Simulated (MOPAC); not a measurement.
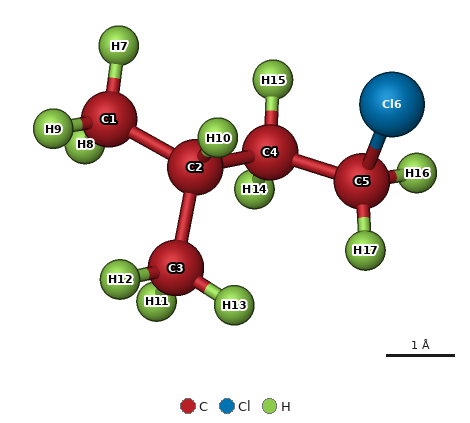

Figure 1. The input geometry (ball-and-stick view, seen at a tilt; atoms are numbered from 1 in the order of the input). Bond lengths as drawn: C–C 1.51 to 1.53 Å, C–Cl 1.87 Å and C–H 1.10 to 1.12 Å.

# Run report: C$_{5}$H$_{11}$Cl (charge +1), geometry relaxation (part 1 of 2)

The run: geometry relaxation of C$_{5}$H$_{11}$Cl (1-chloro-3-methylbutane), charge +1, multiplicity 2. Method and program: RM1, UHF (MOPAC 23.2.5).

The geometry was optimised with RM1.

**The input (input.mop)**
```
RM1 UHF DISP DOUBLET GNORM=0.05 CYCLES=300 CHARGE=1 THREADS=1 AUX(PRECISION=6)
RM1 optimise

C -0.984172 1 -1.593994 1 -0.081885 1
C -0.231751 1 -0.342698 1 0.360321 1
C 1.150647 1 -0.734536 1 0.867933 1
C -0.128335 1 0.631075 1 -0.817579 1
C 0.351342 1 1.995402 1 -0.393544 1
Cl -0.968355 1 2.723140 1 0.707671 1
H -2.009230 1 -1.369140 1 -0.410470 1
H -0.487300 1 -2.108921 1 -0.916625 1
H -1.074997 1 -2.326900 1 0.732898 1
H -0.803237 1 0.153371 1 1.189307 1
H 1.776306 1 -1.185172 1 0.084013 1
H 1.090844 1 -1.471461 1 1.682705 1
H 1.711984 1 0.118551 1 1.273846 1
H 0.550383 1 0.229887 1 -1.602001 1
H -1.114168 1 0.729579 1 -1.322529 1
H 0.460514 1 2.708792 1 -1.226373 1
H 1.275302 1 2.008955 1 0.203912 1
```

Machine: 1 thread of Intel Xeon (Granite Rapids), 64 GiB of memory available, shared host.

Run as:
```bash
mopac input.mop
```

**What the program printed**
```
MOPAC v23.2.5
RM1 CALCULATION RESULTS

 *  RM1        - The RM1 Hamiltonian to be used
 *  DOUBLET    - SPIN STATE DEFINED AS A DOUBLET
 *  UHF        - UNRESTRICTED HARTREE-FOCK CALCULATION
 *
 *
 *
 *                 CHARGE ON SYSTEM = +1
 *
 *
 *
 *  THREADS=1  - MULTI-THREADING NOT USED
 *  CYCLES=    - DO A MAXIMUM OF 300 STEPS
 *  GNORM      - EXIT WHEN GRADIENT NORM DROPS BELOW 0.050
 *  AUX        - OUTPUT AUXILIARY INFORMATION
 *  DISP       - PRINT DISPERSION AND HYDROGEN BOND ENERGIES
RM1 UHF DISP DOUBLET GNORM=0.05 CYCLES=300 CHARGE=1 THREADS=1 AUX(PRECISION=6)
 RM1 optimise

   ATOM   CHEMICAL          X               Y               Z
  NUMBER   SYMBOL      (ANGSTROMS)     (ANGSTROMS)     (ANGSTROMS)

     1       C         -0.98417200  *  -1.59399400  *  -0.08188500  *
     2       C         -0.23175100  *  -0.34269800  *   0.36032100  *
     3       C          1.15064700  *  -0.73453600  *   0.86793300  *
     4       C         -0.12833500  *   0.63107500  *  -0.81757900  *
     5       C          0.35134200  *   1.99540200  *  -0.39354400  *
     6      Cl         -0.96835500  *   2.72314000  *   0.70767100  *
     7       H         -2.00923000  *  -1.36914000  *  -0.41047000  *
     8       H         -0.48730000  *  -2.10892100  *  -0.91662500  *
     9       H         -1.07499700  *  -2.32690000  *   0.73289800  *
    10       H         -0.80323700  *   0.15337100  *   1.18930700  *
    11       H          1.77630600  *  -1.18517200  *   0.08401300  *
    12       H          1.09084400  *  -1.47146100  *   1.68270500  *
    13       H          1.71198400  *   0.11855100  *   1.27384600  *
    14       H          0.55038300  *   0.22988700  *  -1.60200100  *
    15       H         -1.11416800  *   0.72957900  *  -1.32252900  *
    16       H          0.46051400  *   2.70879200  *  -1.22637300  *
    17       H          1.27530200  *   2.00895500  *   0.20391200  *

          CARTESIAN COORDINATES

    NO.       ATOM           X           Y           Z

     1         C         -0.9842     -1.5940     -0.0819
     2         C         -0.2318     -0.3427      0.3603
     3         C          1.1506     -0.7345      0.8679
     4         C         -0.1283      0.6311     -0.8176
     5         C          0.3513      1.9954     -0.3935
     6        Cl         -0.9684      2.7231      0.7077
     7         H         -2.0092     -1.3691     -0.4105
     8         H         -0.4873     -2.1089     -0.9166
     9         H         -1.0750     -2.3269      0.7329
    10         H         -0.8032      0.1534      1.1893
    11         H          1.7763     -1.1852      0.0840
    12         H          1.0908     -1.4715      1.6827
    13         H          1.7120      0.1186      1.2738
    14         H          0.5504      0.2299     -1.6020
    15         H         -1.1142      0.7296     -1.3225
    16         H          0.4605      2.7088     -1.2264
    17         H          1.2753      2.0090      0.2039

           Empirical Formula: C5 H11 Cl  =    17 atoms

      MOLECULAR POINT GROUP   :   C1

 DOUBLET STATE CALCULATION

          UHF CALCULATION, NO. OF ALPHA ELECTRONS =   19
                           NO. OF BETA  ELECTRONS =   18

          Geometry optimization using EF

          DIAGONAL MATRIX USED AS START HESSIAN
```

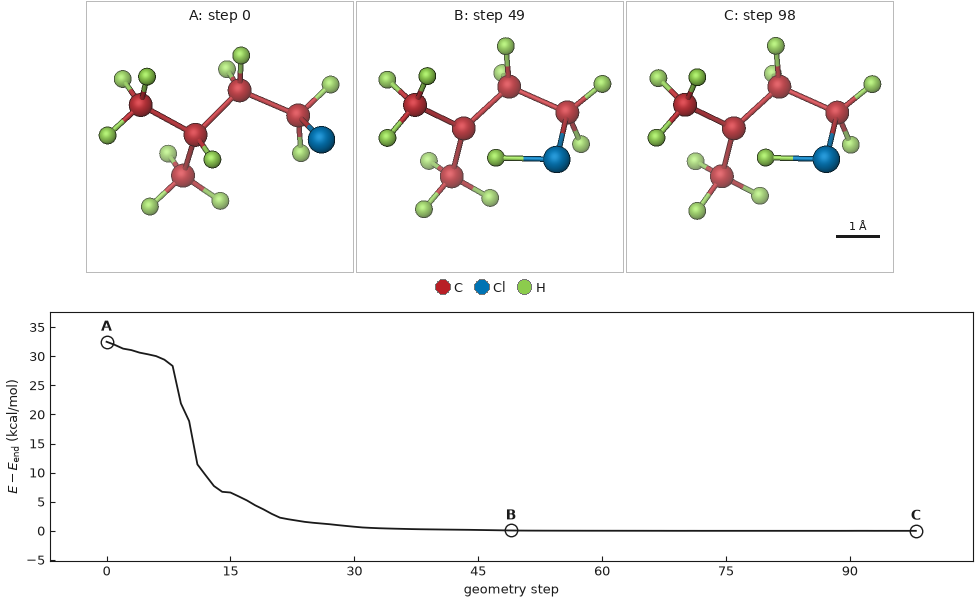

Figure 2. Frames of the relaxation (ball-and-stick view, seen at a tilt) above the curves, on which the letters mark them (steps are counted from 0).

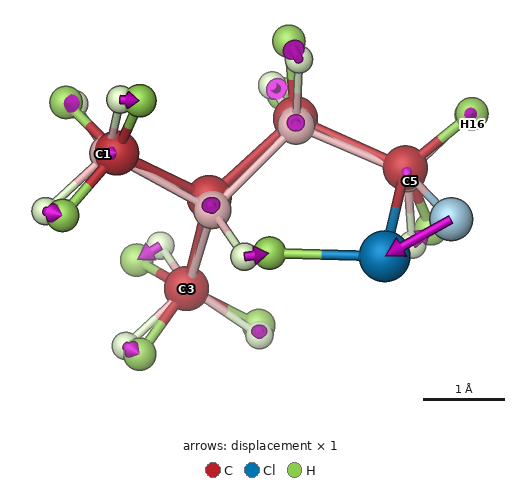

Figure 3. Start (faint) and end (solid) with the displacements as pink arrows, at true length (ball-and-stick view, seen at a tilt). The two geometries are laid on each other by the best rigid fit. Over 98 geometry steps the energy falls by 32.5 kcal/mol. The largest force component goes from 1.1 to 0.0011 eV/Å. The atom that moves furthest after the best rigid fit is Cl6 (0.95 Å). Largest moves by element: Cl 0.95 Å, H 0.67 Å, C 0.29 Å. Among the contacts that change: Cl6–H10 2.620 → 1.460 Å, C2–H10 1.122 → 1.482 Å, C5–Cl6 1.867 → 1.987 Å, C1–C2 1.526 → 1.485 Å. New bonds form: Cl6–H10 (2.62 → 1.46 Å). Bonds break: C2–H10 (1.12 → 1.48 Å). Among the angles that change: C1–C2–C3 109.5° → 117.1°, C3–C2–C4 111.0° → 116.8°, C4–C5–Cl6 107.1° → 101.5°. (Atoms are counted from 1 in the order of the input.)

```
 CYCLE:     1 TIME:   0.008 TIME LEFT:  2.00D  GRAD.:    39.246 HEAT:  196.8469
 CYCLE:     2 TIME:   0.000 TIME LEFT:  2.00D  GRAD.:    37.661 HEAT:  196.3052
 CYCLE:     3 TIME:   0.008 TIME LEFT:  2.00D  GRAD.:    25.864 HEAT:  195.6652
 CYCLE:     4 TIME:   0.000 TIME LEFT:  2.00D  GRAD.:    35.494 HEAT:  195.4129
 CYCLE:     5 TIME:   0.008 TIME LEFT:  2.00D  GRAD.:    27.744 HEAT:  194.9750
 CYCLE:     6 TIME:   0.000 TIME LEFT:  2.00D  GRAD.:    22.309 HEAT:  194.6940
 CYCLE:     7 TIME:   0.000 TIME LEFT:  2.00D  GRAD.:    21.423 HEAT:  194.3779
 CYCLE:     8 TIME:   0.008 TIME LEFT:  2.00D  GRAD.:    36.919 HEAT:  193.7662
 CYCLE:     9 TIME:   0.008 TIME LEFT:  2.00D  GRAD.:    64.262 HEAT:  192.6855
 CYCLE:    10 TIME:   0.000 TIME LEFT:  2.00D  GRAD.:   103.775 HEAT:  186.2496
 CYCLE:    11 TIME:   0.008 TIME LEFT:  2.00D  GRAD.:   119.073 HEAT:  183.2029
 CYCLE:    12 TIME:   0.000 TIME LEFT:  2.00D  GRAD.:    54.821 HEAT:  175.7669
 CYCLE:    13 TIME:   0.008 TIME LEFT:  2.00D  GRAD.:    67.511 HEAT:  173.8888
 CYCLE:    14 TIME:   0.000 TIME LEFT:  2.00D  GRAD.:    63.717 HEAT:  172.0559
 CYCLE:    15 TIME:   0.008 TIME LEFT:  2.00D  GRAD.:    44.280 HEAT:  171.0565
 CYCLE:    16 TIME:   0.000 TIME LEFT:  2.00D  GRAD.:    54.527 HEAT:  170.9337
 CYCLE:    17 TIME:   0.000 TIME LEFT:  2.00D  GRAD.:    45.650 HEAT:  170.2664
 CYCLE:    18 TIME:   0.000 TIME LEFT:  2.00D  GRAD.:    32.478 HEAT:  169.5704
 CYCLE:    19 TIME:   0.008 TIME LEFT:  2.00D  GRAD.:    21.336 HEAT:  168.7337
 CYCLE:    20 TIME:   0.000 TIME LEFT:  2.00D  GRAD.:    27.523 HEAT:  168.0372
 CYCLE:    21 TIME:   0.000 TIME LEFT:  2.00D  GRAD.:    26.504 HEAT:  167.2648
 CYCLE:    22 TIME:   0.000 TIME LEFT:  2.00D  GRAD.:    19.318 HEAT:  166.6093
 CYCLE:    23 TIME:   0.008 TIME LEFT:  2.00D  GRAD.:    11.655 HEAT:  166.3402
 CYCLE:    24 TIME:   0.000 TIME LEFT:  2.00D  GRAD.:    14.655 HEAT:  166.1148
 CYCLE:    25 TIME:   0.000 TIME LEFT:  2.00D  GRAD.:    15.510 HEAT:  165.8899
 CYCLE:    26 TIME:   0.000 TIME LEFT:  2.00D  GRAD.:    10.170 HEAT:  165.7334
 CYCLE:    27 TIME:   0.008 TIME LEFT:  2.00D  GRAD.:    10.136 HEAT:  165.6094
 CYCLE:    28 TIME:   0.000 TIME LEFT:  2.00D  GRAD.:    10.921 HEAT:  165.4849
 CYCLE:    29 TIME:   0.000 TIME LEFT:  2.00D  GRAD.:     9.506 HEAT:  165.3304
 CYCLE:    30 TIME:   0.008 TIME LEFT:  2.00D  GRAD.:     8.651 HEAT:  165.1888
 CYCLE:    31 TIME:   0.000 TIME LEFT:  2.00D  GRAD.:     9.344 HEAT:  165.0511
 CYCLE:    32 TIME:   0.000 TIME LEFT:  2.00D  GRAD.:     8.377 HEAT:  164.9264
 CYCLE:    33 TIME:   0.000 TIME LEFT:  2.00D  GRAD.:     5.835 HEAT:  164.8532
 CYCLE:    34 TIME:   0.000 TIME LEFT:  2.00D  GRAD.:     4.602 HEAT:  164.7943
 CYCLE:    35 TIME:   0.008 TIME LEFT:  2.00D  GRAD.:     4.706 HEAT:  164.7511
 CYCLE:    36 TIME:   0.000 TIME LEFT:  2.00D  GRAD.:     4.307 HEAT:  164.7140
 CYCLE:    37 TIME:   0.000 TIME LEFT:  2.00D  GRAD.:     4.077 HEAT:  164.6803
 CYCLE:    38 TIME:   0.000 TIME LEFT:  2.00D  GRAD.:     3.948 HEAT:  164.6456
 CYCLE:    39 TIME:   0.000 TIME LEFT:  2.00D  GRAD.:     3.808 HEAT:  164.6195
 CYCLE:    40 TIME:   0.008 TIME LEFT:  2.00D  GRAD.:     3.388 HEAT:  164.6005
 CYCLE:    41 TIME:   0.000 TIME LEFT:  2.00D  GRAD.:     3.070 HEAT:  164.5837
 CYCLE:    42 TIME:   0.000 TIME LEFT:  2.00D  GRAD.:     3.219 HEAT:  164.5647
 CYCLE:    43 TIME:   0.000 TIME LEFT:  2.00D  GRAD.:     2.914 HEAT:  164.5495
 CYCLE:    44 TIME:   0.008 TIME LEFT:  2.00D  GRAD.:     2.595 HEAT:  164.5335
 CYCLE:    45 TIME:   0.000 TIME LEFT:  2.00D  GRAD.:     2.606 HEAT:  164.5185
 CYCLE:    46 TIME:   0.000 TIME LEFT:  2.00D  GRAD.:     3.037 HEAT:  164.4960
 CYCLE:    47 TIME:   0.000 TIME LEFT:  2.00D  GRAD.:     3.385 HEAT:  164.4747
 CYCLE:    48 TIME:   0.008 TIME LEFT:  2.00D  GRAD.:     3.351 HEAT:  164.4531
 CYCLE:    49 TIME:   0.000 TIME LEFT:  2.00D  GRAD.:     2.993 HEAT:  164.4301
 CYCLE:    50 TIME:   0.000 TIME LEFT:  2.00D  GRAD.:     2.795 HEAT:  164.4085
 CYCLE:    51 TIME:   0.000 TIME LEFT:  2.00D  GRAD.:     2.555 HEAT:  164.3935
 CYCLE:    52 TIME:   0.000 TIME LEFT:  2.00D  GRAD.:     2.025 HEAT:  164.3853
 CYCLE:    53 TIME:   0.008 TIME LEFT:  2.00D  GRAD.:     1.339 HEAT:  164.3810
 CYCLE:    54 TIME:   0.000 TIME LEFT:  2.00D  GRAD.:     1.300 HEAT:  164.3774
 CYCLE:    55 TIME:   0.000 TIME LEFT:  2.00D  GRAD.:     1.160 HEAT:  164.3746
 CYCLE:    56 TIME:   0.008 TIME LEFT:  2.00D  GRAD.:     0.944 HEAT:  164.3718
 CYCLE:    57 TIME:   0.000 TIME LEFT:  2.00D  GRAD.:     0.850 HEAT:  164.3696
 CYCLE:    58 TIME:   0.000 TIME LEFT:  2.00D  GRAD.:     1.018 HEAT:  164.3679
 CYCLE:    59 TIME:   0.000 TIME LEFT:  2.00D  GRAD.:     0.921 HEAT:  164.3660
 CYCLE:    60 TIME:   0.008 TIME LEFT:  2.00D  GRAD.:     0.814 HEAT:  164.3643
 CYCLE:    61 TIME:   0.000 TIME LEFT:  2.00D  GRAD.:     0.680 HEAT:  164.3631
 CYCLE:    62 TIME:   0.000 TIME LEFT:  2.00D  GRAD.:     0.634 HEAT:  164.3622
 CYCLE:    63 TIME:   0.000 TIME LEFT:  2.00D  GRAD.:     0.738 HEAT:  164.3611
 CYCLE:    64 TIME:   0.008 TIME LEFT:  2.00D  GRAD.:     0.712 HEAT:  164.3601
 CYCLE:    65 TIME:   0.000 TIME LEFT:  2.00D  GRAD.:     0.726 HEAT:  164.3589
 CYCLE:    66 TIME:   0.000 TIME LEFT:  2.00D  GRAD.:     0.893 HEAT:  164.3576
 CYCLE:    67 TIME:   0.000 TIME LEFT:  2.00D  GRAD.:     1.177 HEAT:  164.3559
 CYCLE:    68 TIME:   0.008 TIME LEFT:  2.00D  GRAD.:     1.968 HEAT:  164.3550
 CYCLE:    69 TIME:   0.000 TIME LEFT:  2.00D  GRAD.:     1.052 HEAT:  164.3520
 CYCLE:    70 TIME:   0.000 TIME LEFT:  2.00D  GRAD.:     0.456 HEAT:  164.3504
 CYCLE:    71 TIME:   0.000 TIME LEFT:  2.00D  GRAD.:     0.381 HEAT:  164.3495
 CYCLE:    72 TIME:   0.008 TIME LEFT:  2.00D  GRAD.:     0.937 HEAT:  164.3514
 CYCLE:    73 TIME:   0.000 TIME LEFT:  2.00D  GRAD.:     0.368 HEAT:  164.3486
 CYCLE:    74 TIME:   0.000 TIME LEFT:  2.00D  GRAD.:     0.259 HEAT:  164.3485
 CYCLE:    75 TIME:   0.008 TIME LEFT:  2.00D  GRAD.:     0.379 HEAT:  164.3484
 CYCLE:    76 TIME:   0.000 TIME LEFT:  2.00D  GRAD.:     0.158 HEAT:  164.3483
 CYCLE:    77 TIME:   0.000 TIME LEFT:  2.00D  GRAD.:     0.119 HEAT:  164.3483
 CYCLE:    78 TIME:   0.000 TIME LEFT:  2.00D  GRAD.:     0.104 HEAT:  164.3483
 CYCLE:    79 TIME:   0.000 TIME LEFT:  2.00D  GRAD.:     0.094 HEAT:  164.3482
 CYCLE:    80 TIME:   0.008 TIME LEFT:  2.00D  GRAD.:     0.077 HEAT:  164.3482
 CYCLE:    81 TIME:   0.000 TIME LEFT:  2.00D  GRAD.:     0.117 HEAT:  164.3482
 CYCLE:    82 TIME:   0.000 TIME LEFT:  2.00D  GRAD.:     0.075 HEAT:  164.3482
 CYCLE:    83 TIME:   0.000 TIME LEFT:  2.00D  GRAD.:     0.195 HEAT:  164.3482
 CYCLE:    84 TIME:   0.000 TIME LEFT:  2.00D  GRAD.:     0.188 HEAT:  164.3482
 CYCLE:    85 TIME:   0.008 TIME LEFT:  2.00D  GRAD.:     0.165 HEAT:  164.3482
 CYCLE:    86 TIME:   0.000 TIME LEFT:  2.00D  GRAD.:     0.095 HEAT:  164.3481
 CYCLE:    87 TIME:   0.000 TIME LEFT:  2.00D  GRAD.:     0.075 HEAT:  164.3481
 CYCLE:    88 TIME:   0.000 TIME LEFT:  2.00D  GRAD.:     0.081 HEAT:  164.3481
 CYCLE:    89 TIME:   0.000 TIME LEFT:  2.00D  GRAD.:     0.079 HEAT:  164.3481
 CYCLE:    90 TIME:   0.008 TIME LEFT:  2.00D  GRAD.:     0.081 HEAT:  164.3480
 CYCLE:    91 TIME:   0.000 TIME LEFT:  2.00D  GRAD.:     1.359 HEAT:  164.3495
 CYCLE:    92 TIME:   0.000 TIME LEFT:  2.00D  GRAD.:     0.961 HEAT:  164.3532
 CYCLE:    93 TIME:   0.008 TIME LEFT:  2.00D  GRAD.:     2.684 HEAT:  164.3528
 CYCLE:    94 TIME:   0.000 TIME LEFT:  2.00D  GRAD.:     0.763 HEAT:  164.3487
 CYCLE:    95 TIME:   0.000 TIME LEFT:  2.00D  GRAD.:     0.772 HEAT:  164.3498
 CYCLE:    96 TIME:   0.000 TIME LEFT:  2.00D  GRAD.:     0.107 HEAT:  164.3483
 CYCLE:    97 TIME:   0.008 TIME LEFT:  2.00D  GRAD.:     0.079 HEAT:  164.3481
 CYCLE:    98 TIME:   0.000 TIME LEFT:  2.00D  GRAD.:     0.077 HEAT:  164.3480
 CYCLE:    99 TIME:   0.000 TIME LEFT:  2.00D  GRAD.:     0.041 HEAT:  164.3480

     GRADIENT =  0.04091 IS LESS THAN CUTOFF =  0.05000

 -------------------------------------------------------------------------------
 RM1 UHF DISP DOUBLET GNORM=0.05 CYCLES=300 CHARGE=1 THREADS=1 AUX(PRECISION=6)
 RM1 optimise

     GEOMETRY OPTIMISED USING EIGENVECTOR FOLLOWING (EF).
     SCF FIELD WAS ACHIEVED

                              RM1 CALCULATION

          FINAL HEAT OF FORMATION =        164.34804 KCAL/MOL =     687.63219 KJ/MOL

          TOTAL ENERGY            =     -26736.62892 KCAL/MOL = ELECTRONIC ENERGY + CORE-CORE REPULSION
          ENERGY OF ATOMS         =      26900.97695 KCAL/MOL
                              SUM =        164.34804 KCAL/MOL
          DISPERSION ENERGY       =          0.00000 KCAL/MOL
                              SUM =        164.34804 KCAL/MOL = FINAL HEAT OF FORMATION

          TOTAL ENERGY            =      -1159.40996 EV
          ELECTRONIC ENERGY       =      -4697.65475 EV
          CORE-CORE REPULSION     =       3538.24479 EV
          COSMO AREA              =        147.43 SQUARE ANGSTROMS
          COSMO VOLUME            =        144.99 CUBIC ANGSTROMS

          GRADIENT NORM           =          0.04091          =       0.00992 PER ATOM
          IONIZATION POTENTIAL    =         14.651733 EV
          ALPHA SOMO LUMO (EV)    =        -14.652 -5.823
          BETA  SOMO LUMO (EV)    =        -16.862 -6.465
          NO. OF ALPHA ELECTRONS  =         19
          NO. OF BETA  ELECTRONS  =         18
          MOLECULAR WEIGHT        =        106.5949         POINT GROUP:  C1

          MOLECULAR DIMENSIONS (Angstroms)
```

The MOPAC run behind this (17 atoms in its input) took 0.26 s of wall time on one thread of Intel Xeon 6975P-C (Granite Rapids). The machine was shared with other jobs, which can slow a run.
